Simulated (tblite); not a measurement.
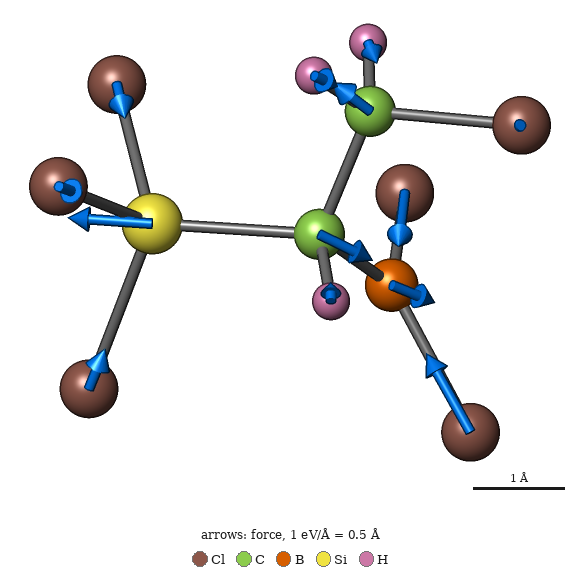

Starting geometry of C₂H₃BCl₆Si with the computed forces as blue arrows. A ball-and-stick model, seen from a free direction.

All numbers below come from GFN2-xTB geometry optimisation, gas phase (tblite). 

### What follows when this structure is relaxed?

It isn't relaxed: the largest force vector, on a Cl atom, is 2.09 eV/Å. The final displacements follow the starting forces only in part (cosine between the two patterns 0.33). Over 82 geometry steps the energy falls by 12.6 kcal/mol. A Cl atom moves most after the best rigid fit: 0.62 Å. By element the largest moves are Cl 0.62 Å, H 0.08 Å, Si 0.07 Å, C 0.07 Å, B 0.06 Å. Among the contacts that change: B–Cl 1.848 → 1.713 Å, Cl–Si 2.099 → 2.015 Å, C–Si 1.879 → 1.935 Å, C–H 1.122 → 1.089 Å. Among the angles between lasting bonds that change: Cl–C–H 109.5° → 106.6°, C–C–H 109.4° → 112.1°, H–C–H 107.7° → 110.1°. Among other motions, groups turn about B–C by about 25°. The run took 1.3 s on 1 thread of Arm Neoverse V1, with other jobs on the host.
